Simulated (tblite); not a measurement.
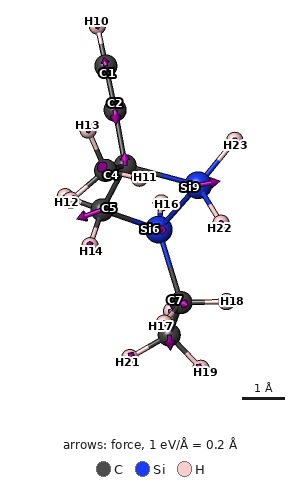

Starting geometry of C7H14Si2 with the computed forces as purple arrows. Style: ball-and-stick. Shown from a free direction.

Theory: tblite 0.8.0, GFN2-xTB geometry optimisation, gas phase. 

Question: What follows when this structure is relaxed?

Answer: It isn't relaxed: the largest force vector, on a C atom, is 3.51 eV/Å. The final displacements have little in common with the starting forces (cosine between the two patterns 0.15). The energy falls by 1.128 eV in 171 geometry steps. An H atom moves most after the best rigid fit: 1.11 Å. By element the largest moves are H 1.11 Å, Si 0.42 Å, C 0.37 Å. Some distances before and after: C–Si 1.860 → 1.956 Å, Si–Si 2.237 → 2.325 Å, C–Si 1.844 → 1.923 Å, C–C 1.486 → 1.557 Å. Among the angles between lasting bonds that change: C–Si–Si 108.8° → 120.8°, Si–Si–H 114.5° → 125.2°, Si–Si–H 111.5° → 120.8°. Among other motions, torsion angles change about C–C by about 55°, C–Si by about 30°, C–C by about 30°.

Cost: the GFN2-xTB geometry optimisation behind this (23 atoms in its input) needed 4.8 s (wall time) on one thread of Intel Xeon at 2.7 GHz, with a peak memory of 0.18 GiB. The host was shared, so the time is rough.
